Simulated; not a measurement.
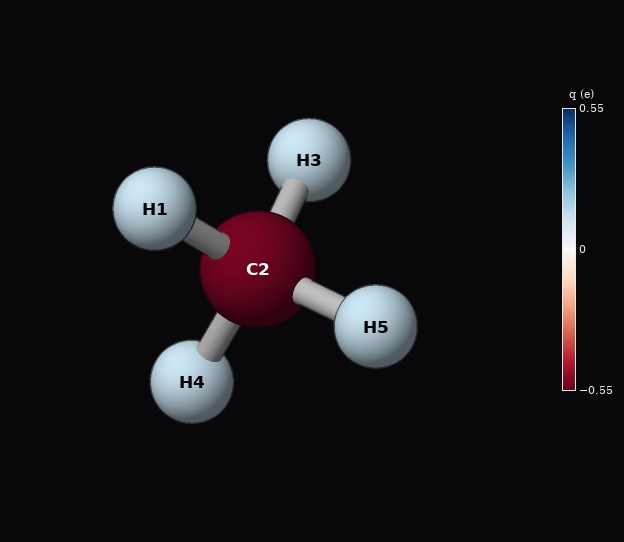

Atoms are coloured by their Mulliken charges. The geometry was computed by an optimisation with PBE0-D4/def2-TZVP. Properties computed with RKS PBE0-D4/def2-TZVP.

Give the Mulliken charges atom by atom.

```json
{"atom": "H1", "value (e)": "0.13"}
{"atom": "C2", "value (e)": "−0.53"}
{"atom": "H3", "value (e)": "0.13"}
{"atom": "H4", "value (e)": "0.13"}
{"atom": "H5", "value (e)": "0.13"}
```

Mulliken values depend strongly on the basis set and can even reverse the polarity of a bond.

Time and hardware: the PBE0-D4/def2-TZVP relaxation behind this (5 atoms in its input) needed 0.5 s of wall time on 8 threads of Arm Neoverse V2. The host was shared with other jobs. The program was a development build.
